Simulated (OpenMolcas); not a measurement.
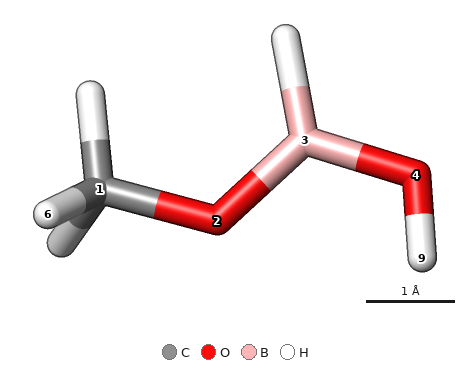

Fig. 1: The input geometry (stick view, seen at a tilt; atoms are numbered from 1 in the order of the input).

Single-point calculation of CH5BO2 (part 1 of 2)

CH5BO2, computed with NEVPT2/cc-pVDZ (OpenMolcas 26.06).

A bond length was changed on purpose from its optimised value.

## Input file
```
&GATEWAY
 BasLib = $CurrDir
 Coord
 9
 angstrom
 C        0.405793       0.726058      -0.981753
 O        0.010493       0.378958       0.326647
 B       -0.010907      -0.909942       0.747247
 O       -0.400607      -1.194342       2.014147
 H        0.692093      -0.155642      -1.561953
 H        1.255393       1.410558      -0.930553
 H       -0.544800       1.307500      -1.561700
 H        0.307893      -1.814242       0.028047
 H       -0.634907      -0.402142       2.507847
 Basis = cc-pVDZ
 Group = NoSym

&SEWARD

&RASSCF
 FileOrb = $CurrDir/step2.RasOrb
 Spin = 1
 Nactel = 4 0 0
 Inactive = 14
 Ras2 = 4
 OrbListing = NoCore
 OrbAppear = Compact

&CASPT2
 PC-NEVPT2
 Frozen = 4
```

Launch command:
```bash
export MOLCAS_MEM=1860
pymolcas step6.inp > step6.log
```

## What the program printed
```
--- Start Module: gateway ---

                                              &GATEWAY

                       available to each process: 1.9 GB of memory, 1 thread

 Basis Set     1 Label: C.CC-PVDZ
 Basis set is read from library:.
 basistype.tbl is not found

 Basis Set     2 Label: O.CC-PVDZ
 Basis set is read from library:.
 basistype.tbl is not found

 Basis Set     3 Label: B.CC-PVDZ
 Basis set is read from library:.
 basistype.tbl is not found

 Basis Set     4 Label: O.CC-PVDZ
 Basis set is read from library:.
 basistype.tbl is not found

 Basis Set     5 Label: H.CC-PVDZ
 Basis set is read from library:.
 basistype.tbl is not found

++    Symmetry information:
      ---------------------

                    Character Table for C1

                             E
                    a        1  x, y, xy, Rz, z, xz, Ry, yz, Rx, I
--

++    Basis set information:
      ----------------------

      Basis set label: C.CC-PVDZ.........

      Electronic valence basis set:
      ------------------
      Associated Effective Charge   6.000000 au
      Associated Actual Charge      6.000000 au
      Nuclear Model: Point charge

      Shell  nPrim  nBasis  Cartesian Spherical Contaminant
         s       9       3        X
         p       4       2        X
         d       1       1                 X

      Basis set label: O.CC-PVDZ.........

      Electronic valence basis set:
      ------------------
      Associated Effective Charge   8.000000 au
      Associated Actual Charge      8.000000 au
      Nuclear Model: Point charge

      Shell  nPrim  nBasis  Cartesian Spherical Contaminant
         s       9       3        X
         p       4       2        X
         d       1       1                 X

      Basis set label: B.CC-PVDZ.........

      Electronic valence basis set:
      ------------------
      Associated Effective Charge   5.000000 au
      Associated Actual Charge      5.000000 au
      Nuclear Model: Point charge

      Shell  nPrim  nBasis  Cartesian Spherical Contaminant
         s       9       3        X
         p       4       2        X
         d       1       1                 X

      Basis set label: O.CC-PVDZ.........

      Electronic valence basis set:
      ------------------
      Associated Effective Charge   8.000000 au
      Associated Actual Charge      8.000000 au
      Nuclear Model: Point charge

      Shell  nPrim  nBasis  Cartesian Spherical Contaminant
         s       9       3        X
         p       4       2        X
         d       1       1                 X

      Basis set label: H.CC-PVDZ.........

      Electronic valence basis set:
      ------------------
      Associated Effective Charge   1.000000 au
      Associated Actual Charge      1.000000 au
      Nuclear Model: Point charge

      Shell  nPrim  nBasis  Cartesian Spherical Contaminant
         s       4       2        X
         p       1       1        X
--

++    Molecular structure info:
      -------------------------

                    ************************************************
                    **** Cartesian Coordinates / bohr, angstrom ****
                    ************************************************

     Center  Label                x              y              z                     x              y              z
        1      C1               0.766838       1.372051      -1.855244              0.405793       0.726058      -0.981753
        2      O2               0.019829       0.716127       0.617273              0.010493       0.378958       0.326647
        3      B3              -0.020611      -1.719541       1.412092             -0.010907      -0.909942       0.747247
        4      O4              -0.757038      -2.256979       3.806186             -0.400607      -1.194342       2.014147
        5      H5               1.307866      -0.294121      -2.951663              0.692093      -0.155642      -1.561953
        6      H6               2.372349       2.665568      -1.758490              1.255393       1.410558      -0.930553
        7      H7              -1.029523       2.470817      -2.951185             -0.544800       1.307500      -1.561700
        8      H8               0.581833      -3.428421       0.053001              0.307893      -1.814242       0.028047
        9      H9              -1.199800      -0.759938       4.739144             -0.634907      -0.402142       2.507847

                    ***************************************
                    *    InterNuclear Distances / bohr    *
                    ***************************************

               1 C1            2 O2            3 B3            4 O4            5 H5            6 H6
    1 C1       0.000000
    2 O2       2.664883        0.000000
    3 B3       4.566564        2.562392        0.000000
    4 O4       6.895205        4.428549        2.561806        0.000000
    5 H5       2.066634        3.926442        4.779021        7.333837        0.000000
    6 H6       2.064029        3.870262        5.916759        8.061647        3.364007        0.000000
    7 H7       2.373875        4.112660        6.133123        8.251568        3.620534        3.610150
    8 H8       5.169154        4.220370        2.265025        4.153462        4.402155        6.604858
    9 H9       7.204096        4.544896        3.657950        1.818676        8.102709        8.167839

               7 H7            8 H8            9 H9
    7 H7       0.000000
    8 H8       6.813414        0.000000
    9 H9       8.343137        5.679344        0.000000

                    *******************************************
                    *    InterNuclear Distances / angstrom    *
                    *******************************************

               1 C1            2 O2            3 B3            4 O4            5 H5            6 H6
    1 C1       0.000000
    2 O2       1.410195        0.000000
    3 B3       2.416521        1.355959        0.000000
    4 O4       3.648785        2.343487        1.355649        0.000000
    5 H5       1.093615        2.077784        2.528949        3.880900        0.000000
    6 H6       1.092237        2.048054        3.131014        4.266040        1.780156        0.000000
    7 H7       1.256201        2.176326        3.245509        4.366542        1.915904        1.910409
    8 H8       2.735398        2.233324        1.198599        2.197918        2.329520        3.495140
    9 H9       3.812243        2.405055        1.935704        0.962402        4.287769        4.322234

               7 H7            8 H8            9 H9
    7 H7       0.000000
    8 H8       3.605503        0.000000
    9 H9       4.414998        3.005380        0.000000

                    **************************************
                    *    Valence Bond Angles / degree    *
                    **************************************
                          Atom centers                 Phi
                      2 O2       1 C1       5 H5       111.54
                      2 O2       1 C1       6 H6       109.20
                      2 O2       1 C1       7 H7       109.28
                      5 H5       1 C1       6 H6       109.06
                      5 H5       1 C1       7 H7       109.05
                      6 H6       1 C1       7 H7       108.67
                      1 C1       2 O2       3 B3       121.75
                      2 O2       3 B3       4 O4       119.59
                      2 O2       3 B3       8 H8       121.79
                      4 O4       3 B3       8 H8       118.62
                      3 B3       4 O4       9 H9       112.13

           ***************************************************************
           *              Valence Dihedral Angles / degree               *
           ***************************************************************
                    Atom centers                       Phi1     Phi2     Theta
           3 B3       2 O2       1 C1       5 H5        121.75   111.54    -0.96
           3 B3       2 O2       1 C1       6 H6        121.75   109.20  -121.57
           3 B3       2 O2       1 C1       7 H7        121.75   109.28   119.68
           1 C1       2 O2       3 B3       4 O4        121.75   119.59  -179.89
           1 C1       2 O2       3 B3       8 H8        121.75   121.79     0.17
           2 O2       3 B3       4 O4       9 H9        119.59   112.13     0.05
           8 H8       3 B3       4 O4       9 H9        118.62   112.13   179.99
--

            Nuclear Potential Energy            114.83190558 au

--- Stop Module: gateway /rc=_RC_ALL_IS_WELL_ ---

--- Start Module: seward ---

                                              &SEWARD

                       available to each process: 1.9 GB of memory, 1 thread

               SEWARD will generate:
                  Multipole Moment integrals up to order  2
                  Kinetic Energy integrals
                  Nuclear Attraction integrals (point charge)
                  One-Electron Hamiltonian integrals
                  Velocity integrals
                  Orbital angular momentum around ( -0.0128  -0.4406   1.0184 )
                  Velocity quadrupole around ( -0.0128  -0.4406   1.0184 )
                  Two-Electron Repulsion integrals

                   Integrals are discarded if absolute value <: 1.00E-14
                   Integral cutoff threshold is set to       <: 1.00E-16

            Nuclear Potential Energy            114.83190558 au

      Basis set specifications :
      Symmetry species         a
      Basis functions           81

--- Stop Module: seward /rc=_RC_ALL_IS_WELL_ ---
--- Module seward spent 1 second ---

--- Start Module: rasscf ---

                                              &RASSCF

                       available to each process: 1.9 GB of memory, 1 thread

      Header of the ONEINT file:
      --------------------------

      OrdInt status: non-squared

      Cartesian coordinates in angstrom:
      -----------------------------------------------------
      No.  Label        X            Y            Z
      -----------------------------------------------------
       1   C1         0.40579300   0.72605800  -0.98175300
       2   O2         0.01049300   0.37895800   0.32664700
       3   B3        -0.01090700  -0.90994200   0.74724700
       4   O4        -0.40060700  -1.19434200   2.01414700
       5   H5         0.69209300  -0.15564200  -1.56195300
       6   H6         1.25539300   1.41055800  -0.93055300
       7   H7        -0.54480000   1.30750000  -1.56170000
       8   H8         0.30789300  -1.81424200   0.02804700
       9   H9        -0.63490700  -0.40214200   2.50784700
      -----------------------------------------------------
      Nuclear repulsion energy =  114.83190558

++    Wave function specifications:
      -----------------------------

      Number of closed shell electrons          28
      Number of electrons in active shells       4
      Max number of holes in RAS1 space          0
      Max nr of electrons in RAS3 space          0
      Number of inactive orbitals               14
      Number of active orbitals                  4
      Number of secondary orbitals              63
      Spin quantum number                      0.0
      State symmetry                             1
--

++    Orbital specifications:
      -----------------------

      Symmetry species                           1
                                                 a
      Frozen orbitals                            0
      Inactive orbitals                         14
      Active orbitals                            4
      RAS1 orbitals                              0
      RAS2 orbitals                              4
      RAS3 orbitals                              0
      Secondary orbitals                        63
      Deleted orbitals                           0
      Number of basis functions                 81
--

++    CI expansion specifications:
      ----------------------------

      Number of CSFs                            20
      Number of spin combinations               21
      Number of determinants                    36
      Number of root(s) required                 1
      Root chosen for geometry opt.              1
      CI root used                               1

      highest root included in the CI            1
      max. size of the explicit Hamiltonian     20
--

++    Optimization specifications:
      ----------------------------

      RASSCF algorithm: Conventional
      Maximum number of macro iterations       200
      Maximum number of SX iterations          100
      Threshold for RASSCF energy            1.000E-08
      Threshold for max MO rotation          1.000E-01
      Threshold for max BLB element          1.000E-04
      Level shift parameter                  5.000E-01
      Make Quasi-Newton update
--

      The MO-coefficients are taken from the file:
      step2.RasOrb
      Title: RASSCF average (pseudo-natural) orbitals

      Total molecular charge    0.00

      ************************************************************************************************************************
      *                                            Wave function control section                                             *
      ************************************************************************************************************************

                                         RASSCF iterations: Energy and convergence statistics
                                         ----------------------------------------------------

          iter iter root      energy       change     param      element    value   shift minimum  type update hh:mm:ss
 Nr of preliminary CI iterations:   1
        1   1    4    1  -215.31817154    0.00E+00  -1.02E-05   14  21 1  2.19E-06   0.00   0.00    SX    NO    0:00:00
        2   1    4    1  -215.31817154   -1.39E-10  -3.76E-06    6  17 1 -1.50E-06   0.00   0.00    SX    NO    0:00:00
        3   1    3    1  -215.31817154   -2.45E-11  -2.56E-06   14  49 1  7.53E-07   0.00   0.00    SX    NO    0:00:00
        4   1    3    1  -215.31817154   -1.38E-11  -1.77E-06    6  17 1 -4.89E-07   0.00   0.00    SX    NO    0:00:00
      Convergence after  4 iterations
        5   1    3    1  -215.31817154   -4.38E-12  -1.77E-06   14  49 1  3.18E-07   0.00   0.00    SX    NO    0:00:00
```

Run time: the OpenMolcas run behind this (9 atoms in its input) took 4.2 s of wall time on one thread of Intel Xeon 6975P-C (Granite Rapids). The host was shared with other jobs, which can slow a run.
